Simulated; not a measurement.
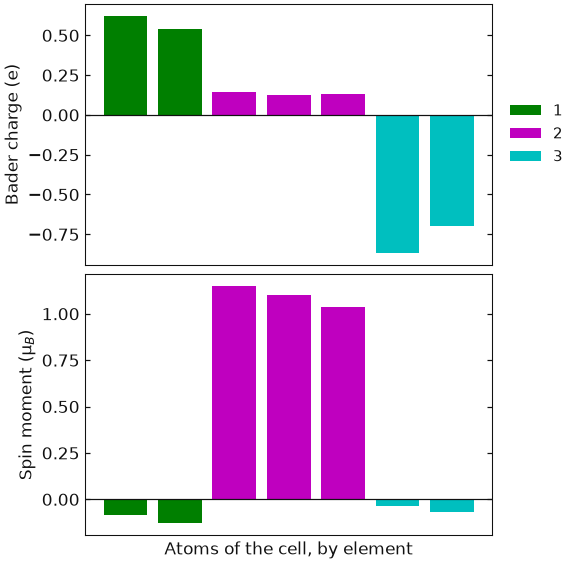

Bader charges of the atoms (positive: electrons lost), with their spin moments below.

Structure: In₂Co₃S₂, space group P1, 7 atoms in the cell.

Level of theory: DFT with r2SCAN, PAW plane waves, spin-polarised, 4×4×4 k mesh, 500 eV cutoff.

Which number is which element?

1 is In; 2 is Co; 3 is S. The Bader charges are In from +0.54 to +0.62 e, Co +0.13 e and S from −0.87 to −0.70 e.

Time and hardware: the run behind this (7 atoms in its input) took 4.9 min of wall time on one thread (processor not recorded). The program was a development build.
